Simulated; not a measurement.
# Bands of Ga₂STe monolayer along high-symmetry lines

Ga₂STe monolayer, a = 3.849 Å in the plane. The plot shows bands taken from a PBE calculation by the program (a plane-wave cutoff of 420 eV and 12 × 12 × 1 k-points). Zero is the top of the valence band.

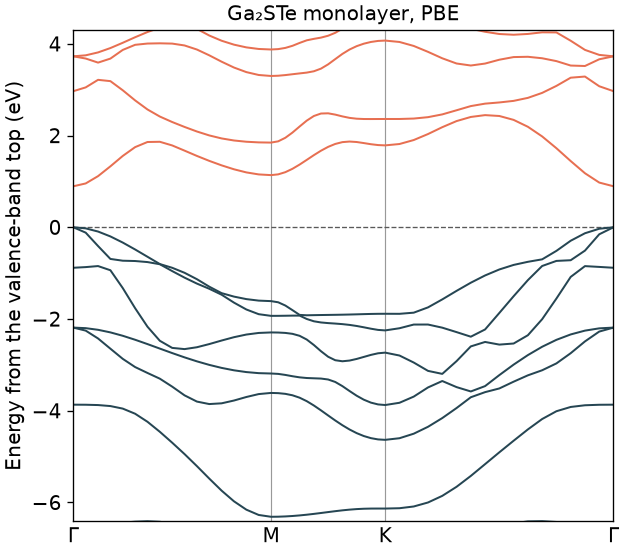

Both band edges lie at Γ on this path. The gap is 0.89 eV and direct on this path, to within 0.01 eV. Spin–orbit coupling is left out.

```
point  highest filled (eV)  lowest empty (eV)  difference (eV)
    Γ                 0.00               0.89             0.89
    M                −1.61               1.14             2.75
    K                −1.89               1.79             3.67
```

Measured cost: 31 s on 2 threads of Arm Neoverse N1, shared host (SCF, bands and DOS, PBE-D3(BJ), Ga2TeS, 4 atoms, k-mesh 12×12×1, cutoff 420 eV).
